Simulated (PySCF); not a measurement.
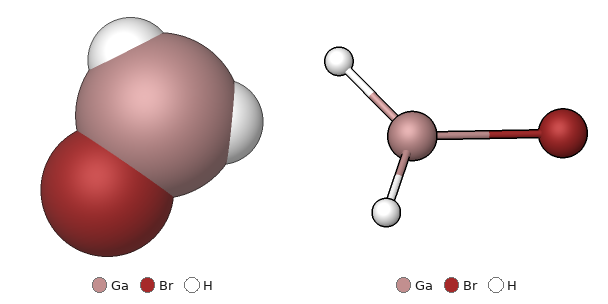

The same structure drawn twice, from different directions.

Computed geometry: GFN2-xTB optimisation. No frequency run is at hand to confirm it as a minimum.

What is the molecular formula?

BrGaH₂, 4 atoms: 1 bromine, 1 gallium and 2 hydrogen.

Write the SMILES.

[GaH2][Br]

How many bonds of each kind are drawn?

2 Ga–H, 1 Br–Ga.

More results for the same structure follow; atom numbers are the same in all pictures, views and colours differ.

### Charges

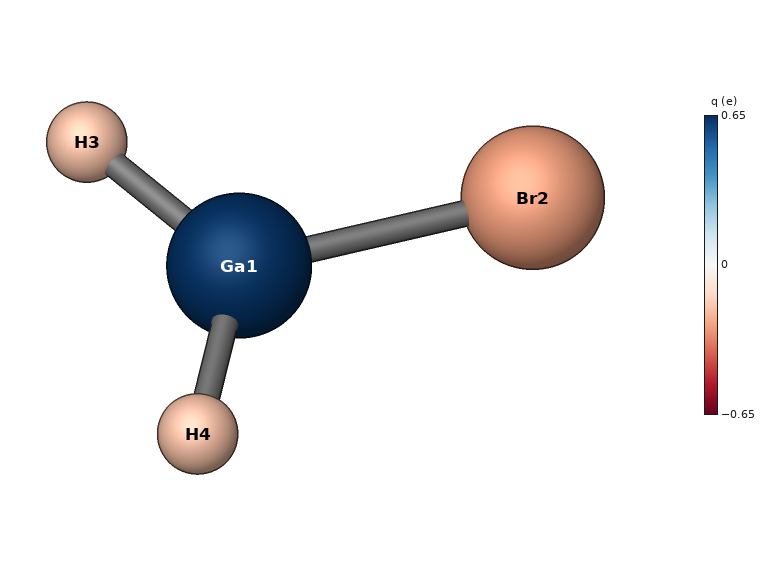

Atoms are coloured by their ESP-fitted charges. No frequency run is at hand to confirm it as a minimum. Method: PBE0/pcSseg-1, gas phase (PySCF 2.14.0).

Which atom carries the highest charge (most positive or least negative)?

Ga1 (0.64 e).

And the lowest?

Br2 (−0.27 e).

List the ESP-fitted charges.

```json
{"atom": "Ga1", "value (e)": "0.64"}
{"atom": "Br2", "value (e)": "−0.27"}
{"atom": "H3", "value (e)": "−0.18"}
{"atom": "H4", "value (e)": "−0.19"}
```

### Bond orders

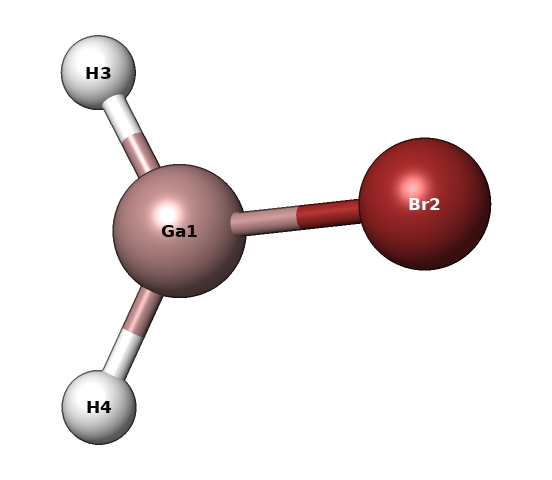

Every bond is drawn as one stick. No frequency run is at hand to confirm it as a minimum. Level of theory: PBE0/pcSseg-1 (PySCF 2.14.0).

List the Mayer bond orders of Ga1–Br2, Ga1–H3 (one bond of each equivalent set).

```json
{"bond": "Ga1–Br2", "Mayer order": "0.94", "length (Å)": "2.265"}
{"bond": "Ga1–H3", "Mayer order": "0.91", "length (Å)": "1.556"}
```

### Dipole moment

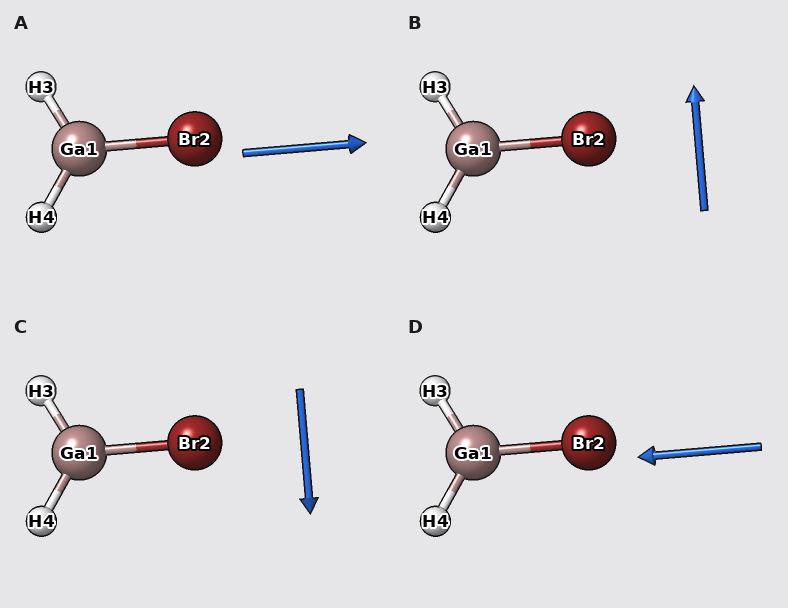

The same molecule four times, each with an arrow. No frequency run is at hand to confirm it as a minimum. Method: PBE0/pcSseg-1, gas phase (PySCF 2.14.0).

Which arrow points along the dipole moment, from the negative to the positive end?

D. The dipole moment is 1.41 D; it points from the side of Br2 to the side of H3, H4 (the outermost atoms at the two ends).

The geometry is semi-empirical. Around Br, Ga such bond lengths and angles can be off by a tenth of an ångström or more and by several degrees, and values that hang on the shape move with them.

Timing: the PBE0/pcSseg-1 NMR shielding run behind this (4 atoms in its input) took 4.9 s of wall time on one thread (processor not recorded).
